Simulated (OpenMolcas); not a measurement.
## Multiconfigurational calculation: Cm⁴⁺ complex (part 2 of 2)

Continued. System: Cm⁴⁺ with 7 ligands (F; pentagonal bipyramid, 2.34 Å), neutralised by 7 outer point charges of +0.43 e, whose field is part of the energies. Method: state-averaged CASSCF, active space 6 electrons in the shell 5f, basis ANO-RCC-VDZP on the metal and ANO-RCC-VDZP on the ligands, DKH2 scalar Hamiltonian, spin-orbit coupling by RASSI with atomic mean-field integrals (OpenMolcas).

### The program's output (extracts), continued
```
--- RASSI ---
SPIN-FREE ENERGIES:
  (Shifted by EMIN (a.u.) =     -31889.1772838670)

 SF State       Relative EMIN(au)   Rel lowest level(eV)    D:o, cm**(-1)

     1             0.0000000000        0.0000000000              0.0000
     2             0.0000000000        0.0000000000              0.0000
     3             0.0008485770        0.0230909567            186.2411
     4             0.0045105521        0.1227383759            989.9518
     5             0.0045105547        0.1227384460            989.9523
     6             0.0079472109        0.2162546249           1744.2112
     7             0.0079472109        0.2162546249           1744.2112
     8             0.0915375824        2.4908645111          20090.1772
     9             0.0915375830        2.4908645260          20090.1773
    10             0.0926915607        2.5222658602          20343.4461
    11             0.0926915607        2.5222658602          20343.4461
    12             0.0946678979        2.5760447340          20777.2020
    13             0.0994147205        2.7052123569          21819.0091
    14             0.0994881859        2.7072114537          21835.1329
    15             0.1000714498        2.7230828730          21963.1446
    16             0.1000714498        2.7230828730          21963.1446
    17             0.1005083822        2.7349724083          22059.0401
    18             0.1005083822        2.7349724083          22059.0401
    19             0.1025943796        2.7917352909          22516.8637
    20             0.1025943796        2.7917352909          22516.8637
    21             0.1031512249        2.8068878236          22639.0771
    22             0.1031512249        2.8068878236          22639.0771
    23             0.1043473549        2.8394361784          22901.5973
    24             0.1043473549        2.8394361784          22901.5973
    25             0.1051218621        2.8605115934          23071.5819
    26             0.1051218627        2.8605116088          23071.5821
    27             0.1053093579        2.8656136132          23112.7325
    28             0.1065335624        2.8989259139          23381.4143
    29             0.1065335624        2.8989259139          23381.4143
    30             0.1095386909        2.9806996260          24040.9638
    31             0.1096203057        2.9829204787          24058.8762
    32             0.1096203057        2.9829204787          24058.8762
    33             0.1098257606        2.9885111918          24103.9683
    34             0.1098257606        2.9885111918          24103.9683
    35             0.1105019110        3.0069101820          24252.3662
    36             0.1105019110        3.0069101820          24252.3662
    37             0.1107374486        3.0133194858          24304.0607
    38             0.1107374486        3.0133194858          24304.0607
    39             0.1201975064        3.2707407733          26380.3034
    40             0.1202728120        3.2727899410          26396.8311
Eigenvalues of complex Hamiltonian:
   -----------------------------------
  (Shifted by EMIN (a.u.) =     -31889.1772838670)

 SO State       Relative EMIN(au)   Rel lowest level(eV)    D:o, cm**(-1)

     1            -0.0699670616        0.0000000000              0.0000
     2            -0.0593722680        0.2882990188           2325.2884
     3            -0.0569456269        0.3543312876           2857.8746
     4            -0.0569456241        0.3543313633           2857.8752
     5            -0.0440487138        0.7052741705           5688.4198
     6            -0.0418015003        0.7664239658           6181.6262
     7            -0.0418014976        0.7664240389           6181.6268
     8            -0.0416139267        0.7715281029           6222.7938
     9            -0.0416139268        0.7715281018           6222.7938
    10            -0.0289780693        1.1153673007           8996.0440
    11            -0.0289780693        1.1153673013           8996.0440
    12            -0.0285306347        1.1275426153           9094.2445
    13            -0.0285306331        1.1275426584           9094.2449
    14            -0.0285154637        1.1279554411           9097.5742
    15            -0.0285154636        1.1279554417           9097.5742
    16            -0.0282172166        1.1360711578           9163.0318
    17            -0.0198862223        1.3627690602          10991.4737
    18            -0.0198862223        1.3627690596          10991.4737
    19            -0.0171861893        1.4362407026          11584.0625
    20            -0.0171861893        1.4362407024          11584.0625
    21            -0.0170116608        1.4409898651          11622.3671
    22            -0.0170116607        1.4409898668          11622.3671
    23            -0.0158408669        1.4728487877          11879.3266
    24            -0.0158408665        1.4728488006          11879.3267
    25            -0.0156449325        1.4781804352          11922.3292
    26            -0.0089399948        1.6606310841          13393.8930
    27            -0.0089293223        1.6609214984          13396.2353
    28            -0.0086981159        1.6672129438          13446.9793
    29            -0.0086981160        1.6672129437          13446.9793
    30            -0.0085871302        1.6702330190          13471.3378
    31            -0.0085871302        1.6702330191          13471.3378
    32            -0.0076846401        1.6947910262          13669.4115
    33            -0.0076846401        1.6947910266          13669.4115
    34            -0.0057707097        1.7468717258          14089.4707
    35            -0.0057707082        1.7468717681          14089.4710
    36            -0.0052976753        1.7597436467          14193.2897
    37            -0.0027087410        1.8301921376          14761.4951
    38            -0.0027087410        1.8301921377          14761.4951
    39             0.0005530741        1.9189506485          15477.3808
    40             0.0005530768        1.9189507239          15477.3814
    41             0.0006859668        1.9225668432          15506.5473
Weights of the five most important spin-orbit-free states for each spin-orbit state.

 SO State  Total energy (au)           Spin-free states, spin, and weights
 -------------------------------------------------------------------------------------------------------
    1        -0.069967       1 3.0  0.1065    2 3.0  0.1065    3 3.0  0.0781   10 2.0  0.0766   11 2.0  0.0766
    2        -0.059372       1 3.0  0.2585    2 3.0  0.2585   10 2.0  0.1089   11 2.0  0.1089    7 3.0  0.0690
    3        -0.056946       4 3.0  0.1957    3 3.0  0.1579    8 2.0  0.1081    6 3.0  0.0849    7 3.0  0.0849
    4        -0.056946       5 3.0  0.1957    3 3.0  0.1579    9 2.0  0.1081    7 3.0  0.0849    6 3.0  0.0849
    5        -0.044049       1 3.0  0.2358    2 3.0  0.2358    3 3.0  0.1773    4 3.0  0.0879    5 3.0  0.0879
    6        -0.041802       1 3.0  0.1781    2 3.0  0.1781    6 3.0  0.1328    7 3.0  0.1328    5 3.0  0.0796
    7        -0.041801       2 3.0  0.1781    1 3.0  0.1781    7 3.0  0.1328    6 3.0  0.1328    4 3.0  0.0796
    8        -0.041614       3 3.0  0.2139    7 3.0  0.1688    5 3.0  0.1481    4 3.0  0.1481    2 3.0  0.0736
    9        -0.041614       3 3.0  0.2139    6 3.0  0.1688    4 3.0  0.1481    5 3.0  0.1481    1 3.0  0.0736
   10        -0.028978       1 3.0  0.2219    2 3.0  0.2219    3 3.0  0.2011    4 3.0  0.0904    5 3.0  0.0904
   11        -0.028978       2 3.0  0.2219    1 3.0  0.2219    3 3.0  0.2011    4 3.0  0.0904    5 3.0  0.0904
   12        -0.028531       4 3.0  0.1947    7 3.0  0.1595    6 3.0  0.1595    1 3.0  0.1212    2 3.0  0.1212
```

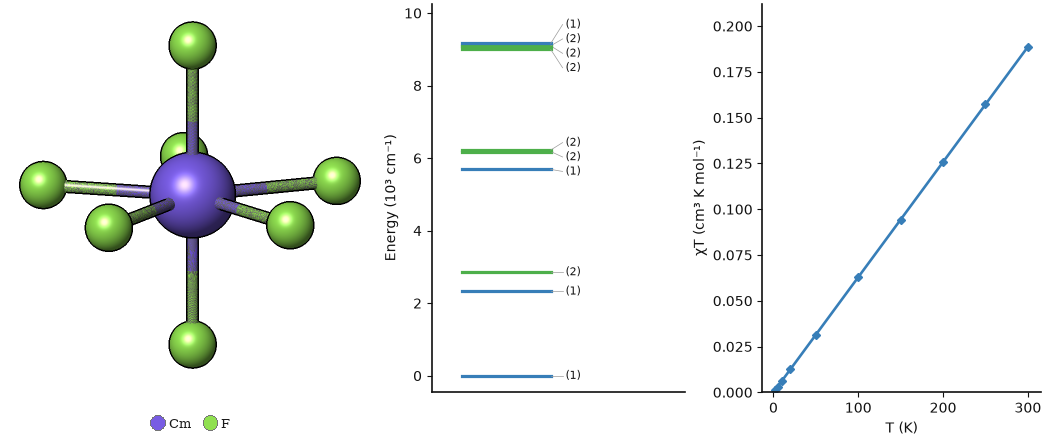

**Figure 2.** Cm⁴⁺ (5f⁶) with 7 ligands, F⁻, at 2.34 Å (arrangement: pentagonal bipyramid, D5h), neutralised by outer point charges of +0.43 e, and its levels and susceptibility. Labels give the representation in O, Td, D4 or D3 as the site allows (double group for half-integer spin) where it could be assigned and, in brackets, the degeneracy; spin-free states, where drawn, share the zero of the spin-orbit levels. Powder susceptibility by Van Vleck's formula. The ground level is non-degenerate, 56 % from states of spin multiplicity 7 (of the 140 states of multiplicity 5, 90 enter the spin-orbit step), effective J = 0.10, with |mJ| = 0 the largest share (100 %). The next level lies at 2,330 cm⁻¹. χT is close to 0 cm³ K mol⁻¹ at 2 K and 0.189 at 300 K, an effective moment of 1.23 μB. The active orbitals hold 98 to 100 % metal character (Löwdin), and the Mulliken charge of the metal is +2.92.

### Key numbers

- outcome: converged
- energy of the lowest spin-free term: −31889.17728 hartree
- energy of the lowest spin-orbit level: −31889.24725 hartree
- largest spread among components of a term: 0.1 cm⁻¹
- hardware: 1 thread of Arm Neoverse N1, 24 GiB of memory available, shared host
- wall time: 6.7 min
- peak memory: 1 GiB

### Remarks

Without dynamic correlation the splittings between terms come out too large, often by 20 to 50 %. Limits: high states of lower spin cut, order of 5f levels may be wrong; covalent bonds, ligand orbitals missing from the active space; distances are set from ionic radii, not optimised; spin-free states above about 39,000 cm⁻¹ are left out of the spin-orbit step.
